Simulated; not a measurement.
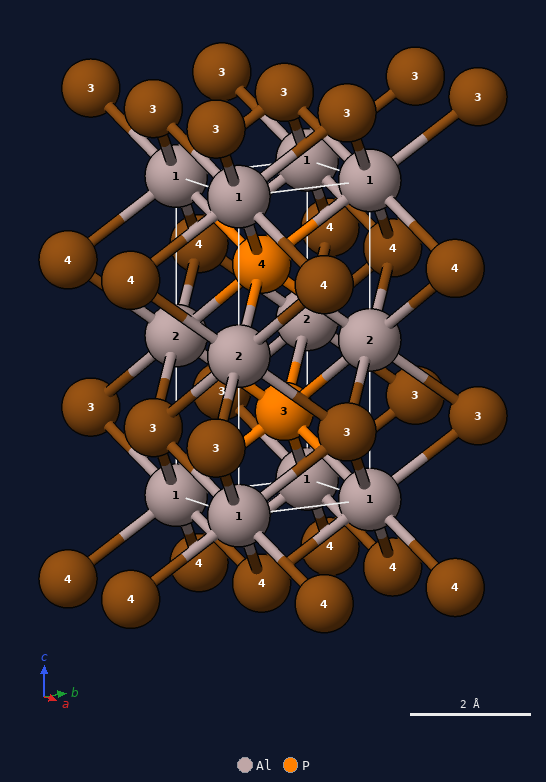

*The structure (ball-and-stick view of the cell of the calculation, seen slightly off an axis; neighbours outside the cell are drawn fainter; atoms are numbered from 1 in the order of the input).*

Near neighbours in the crystal (not all of them lie inside the picture): Al has 6 P at 2.33 Å; P has 6 Al at 2.33 Å.

**Single-point calculation, with input and output: AlP**

The run: single-point calculation of AlP (4 atoms in the cell). Method and program: DFT, PBE, all-electron LAPW, scalar-relativistic, no spin polarisation.

It belongs to a series of runs on one base structure; here: NiAs relaxed under pressure, LAPW. Figures and captions count atoms from 1; the log counts them from 0 in places.

Input file
```yaml
crystal:
  lattice:
    - [3.3037596941, 0.0, 0.0]
    - [-1.651879847, 2.8611398231, 0.0]
    - [0.0, 0.0, 5.3673326551]
  atoms:
    - { symbol: Al, position: [0.0, 0.0, 0.0] }
    - { symbol: Al, position: [0.0, 0.0, 0.5] }
    - { symbol: P, position: [0.3333333333, 0.6666666667, 0.25] }
    - { symbol: P, position: [0.6666666667, 0.3333333333, 0.75] }
kpoints:
  mp_grid: { grid: [12, 12, 7] }
scf:
  occupations: { method: fermi_dirac, width: 0.08 }
hamiltonian:
  xc: pbe
  pseudopotentials: { kind: all_electron, lapw: { basis_error: 0.0005 } }
output:
  forces: true
  stress: true
  eigenvalues: true
  populations: true
```

Run on 1 thread of Intel Xeon (Granite Rapids), 64 GiB of memory available, shared host.

Command:
```bash
dft run input.yaml --threads 1 --pin off --max-ram 3584MiB --backend cpu --events-out ev --progress --plain --runs-dir out
```

Log
```
Al: projections on atomic orbitals take those of the free atom 1s2 2s2 2p6 3s2 3p1, of charge +0.00 (hamiltonian.pseudopotentials.projection_atoms)
P: projections on atomic orbitals take those of the free atom 1s2 2s2 2p6 3s2 3p3, of charge +0.00 (hamiltonian.pseudopotentials.projection_atoms)
LAPW: plane waves up to 8.080 Å⁻¹, error target 5.0e-4 eV per atom; small_component_spin mean_spin; Al in spheres of 1.195 Å, 11 of its electrons in bands, Dirac shells []; P in spheres of 1.137 Å, 13 of its electrons in bands, Dirac shells [] (how accurate: hamiltonian.pseudopotentials.lapw.basis_error, Limitations)
Engine: dft, x86_64-unknown-linux-gnu
Pseudopotentials: kind: all_electron
Pseudopotential: Al, LAPW, valence charge 11, lapw/all_electron/scalar/gaussian/Al, Koelling and Harmon's equation, gaussian nucleus
Pseudopotential: P, LAPW, valence charge 13, lapw/all_electron/scalar/gaussian/P, Koelling and Harmon's equation, gaussian nucleus
Functional definition: PBE
  parameter kappa = 0.804
  parameter beta = 0.06672455060314922
  exchange = pbe_x(kappa = kappa, mu = beta*pi^2/3)
  correlation = pbe_c(beta = beta)
Crystal: 4 atoms, lattice volume = 50.735 Å³
Basis set: ecut = 248.74906903239582 eV, 451 PW (Γ), exchange–correlation at level 2
Bands: 29, of which v1, the nominal top of the filled ones, is band 24 counted from 1 (23 counted from 0)
Symmetry: 24 space group operations
Space group: P63/mmc (ITA 194), of the structure as read, at distance tolerance 3.7e-5 Å
k-points: 76 of 1008
Non-local potential: Al, projectors of the file, none
Non-local potential: P, projectors of the file, none
Initial density: superposition of atomic densities (chi_scale 0.1, normalization cell, long waves kept (reshape's long-wave potential 0.00 eV rms))
Initial wavefunctions: plane waves of lowest kinetic energy (no species holds an atomic orbital)
Functional: x = pbe(κ = 0.804, μ = 0.2195149727645171), c = pbe(β = 0.06672455060314922)
iter 1 solved again at ethr=2.51e-3 eV; its pass at ethr=1.00e-1 eV (dr2=1.20e0 eV) is discarded
SCF iter   1: F=—  HF=-31833.400087 eV  |F-HF|=—  |Δ(HF+E_count)|=         —  Δρ=4.58e-2  dr2=1.21e0  ethr=2.51e-3  ⟨swp⟩=2.0  Hψ=15423  notcnv=0
preconditioner: auto → Kerker (q_TF=auto, 2.703 Å⁻¹)  [metal: Δε(μ)=0.097 eV  Ē_g=10.413 eV  σ=0.080 eV  W_gap=0.29  n_scr=22 (ndim 8)  ℏωp=20.9 eV  f_vac=0.000  D(μ)=0.37/eV (n_scr^D=0)]
SCF iter   2: F=—  HF=-31833.106420 eV  |F-HF|=—  |Δ(HF+E_count)|=   2.94e-1  Δρ=2.81e-2  dr2=4.71e-1  ethr=2.51e-3  ⟨swp⟩=2.0  Hψ=6233  notcnv=0
SCF iter   3: F=—  HF=-31832.999018 eV  |F-HF|=—  |Δ(HF+E_count)|=   1.07e-1  Δρ=9.21e-3  dr2=5.76e-2  ethr=9.80e-4  ⟨swp⟩=2.0  Hψ=6233  notcnv=0
iter 4 solved again at ethr=2.54e-6 eV; its pass at ethr=1.20e-4 eV (dr2=1.22e-3 eV) is discarded
SCF iter   4: F=—  HF=-31832.994257 eV  |F-HF|=—  |Δ(HF+E_count)|=         —  Δρ=1.61e-3  dr2=1.21e-3  ethr=2.54e-6  ⟨swp⟩=2.0  Hψ=10390  notcnv=0
the basis was enlarged: its passes take 708.4 KiB over the memory plan, 1 of 1 planned eigensolver slots
SCF iter   5: F=—  HF=-31832.994001 eV  |F-HF|=—  |Δ(HF+E_count)|=   2.56e-4  Δρ=6.45e-4  dr2=1.58e-4  ethr=2.53e-6  ⟨swp⟩=2.4  Hψ=5915  notcnv=0
SCF iter   6: F=—  HF=-31832.994103 eV  |F-HF|=—  |Δ(HF+E_count)|=   1.02e-4  Δρ=1.27e-4  dr2=8.76e-6  ethr=3.28e-7  ⟨swp⟩=3.0  Hψ=6254  notcnv=0
SCF iter   7: F=—  HF=-31832.994104 eV  |F-HF|=—  |Δ(HF+E_count)|=   6.74e-7  Δρ=4.40e-5  dr2=1.43e-6  ethr=1.82e-8  ⟨swp⟩=3.0  Hψ=6225  notcnv=0
SCF iter   8: F=—  HF=-31832.994104 eV  |F-HF|=—  |Δ(HF+E_count)|=   5.53e-8  Δρ=1.85e-5  dr2=2.19e-7  ethr=2.97e-9  ⟨swp⟩=2.4  Hψ=5921  notcnv=0
SCF iter   9: F=-31832.994104 eV  HF=-31832.994104 eV  |F-HF|=4.00e-10  |Δ(HF+E_count)|=   3.30e-8  Δρ=2.26e-6  dr2=1.99e-9  ethr=4.56e-10  ⟨swp⟩=2.0  Hψ=5867  notcnv=0
SCF 1 converged in 9 iterations: F = -31832.994104 eV  dr2 = 1.99e-9
SCF converged after 9 iterations
Free energy (F): -31832.994104 eV
Harris-Foulkes:  -31832.994104 eV  (|F-HF|=4.00e-10)
Internal energy: -31832.984661 eV  (E = F + TS)
E sigma→0 (E₀):  -31832.989382 eV
Entropy (-TS):   -0.009443 eV (-2.361 meV/atom)
Fermi energy:    13.525144 eV
--- Per-component energies (eV) ---
  E_band       = -2722.858576
  E_kinetic    = 31965.698726
  E_xc         = -2289.006035
  E_electrostatic = -61509.677353  (all electrons and nuclei)
  E_smearing   = -0.009443  (= −TS)
  E_closure    = 0.000000  (closes the sum)
  E_atoms      = -31814.814375  (free atoms, spherical and without spin; not in F)
  Σ components = -31832.994104   (vs F -31832.994104, Δ=0.00e0)
  Basis errors (estimates in eV, not in F): energy 2.0e-4 per atom: plane waves 1.8e-4 (1.0e-4 summed), levels above the bands 3.6e-26, relativity 4.8e-9, radial functions 2.1e-5, core shells 2.5e-13; eigenvalues (radial functions only) 1.1e-6; not estimated: angular momenta, meshes, grids; target (lapw.basis_error) 5.0e-4; muffin-tin radii Al 1.195 Å, P 1.137 Å
--- Forces (eV/Å), atoms counted from 1 ---
  atom   1  Al    -0.00000000     0.00000000     0.00000000
  atom   2  Al    -0.00000000     0.00000000     0.00000000
  atom   3  P     -0.00000000    -0.00000000     0.00000000
  atom   4  P      0.00000000     0.00000000     0.00000000
  max |Σ_I F_I| component: 1.39e-17 eV/Å
--- Stress (GPa, compression-positive) ---
       42.865178      -0.000000       0.000000
       -0.000000      42.865178       0.000000
        0.000000       0.000000      42.875920
  P = ⅓ Tr σ = 42.8688 GPa (428.688 kbar)
--- Band table (eV; the first three rows and the last of 76) ---
  k-point 0: bands = ["-153.9727", "-153.9727", "-104.4336", "-104.4335", "-104.4230", "-104.4230", "-104.4230", "-104.4230", "-89.6677", "-89.6652", "-51.1464", "-51.1295", "-51.1295", "-51.1270", "-51.1270", "-51.1194", "-1.8675", "1.7048", "4.4925", "12.8177", "12.8177", "13.3564", "13.3564", "14.1788", "17.2481", "17.3750", "19.0944", "19.0944", "19.3916"]
  k-point 1: bands = ["-153.9727", "-153.9727", "-104.4336", "-104.4335", "-104.4230", "-104.4230", "-104.4230", "-104.4230", "-89.6676", "-89.6653", "-51.1451", "-51.1294", "-51.1294", "-51.1272", "-51.1272", "-51.1207", "-1.7712", "1.2484", "5.1196", "12.8615", "12.8615", "13.3433", "13.3551", "13.3551", "17.4152", "17.4663", "18.5678", "18.5678", "18.8768"]
  k-point 2: bands = ["-153.9727", "-153.9727", "-104.4336", "-104.4336", "-104.4230", "-104.4230", "-104.4230", "-104.4230", "-89.6672", "-89.6657", "-51.1413", "-51.1290", "-51.1290", "-51.1275", "-51.1275", "-51.1245", "-1.4840", "0.4215", "6.4546", "11.6733", "12.9795", "12.9795", "13.3353", "13.3353", "17.5197", "17.6665", "17.9659", "17.9659", "18.2062"]
  k-point 75: bands = ["-153.9727", "-153.9727", "-104.4336", "-104.4336", "-104.4230", "-104.4230", "-104.4230", "-104.4230", "-89.6665", "-89.6660", "-51.1355", "-51.1307", "-51.1307", "-51.1301", "-51.1301", "-51.1295", "2.8685", "2.8685", "5.6258", "6.2282", "6.6888", "6.6888", "12.4491", "12.4491", "15.5472", "16.6299", "16.6299", "17.3709", "21.7796"]
--- Löwdin populations: 4 sites ---
  site symbol       q [e]
     0     Al     12.6212
     1     Al     12.6212
     2      P     15.2659
     3      P     15.2659
  spilling = 0.004032 (of n_electrons = 56.000000)
```

Results in brief

```tsv
quantity	value
outcome	converged
space group (tolerance 0.01 Å)	P6₃/mmc (194)
electrons in bands (core shells apart)	48
free energy	−31832.9941 eV
Fermi energy	13.525 eV
pressure	42.87 GPa
largest force (length of the vector)	under 0.001 eV/Å
wall time	13 s
peak memory	0.49 GiB
```

Remarks

The cell is under a pressure of 43 GPa at this level, so it is not at its equilibrium volume.
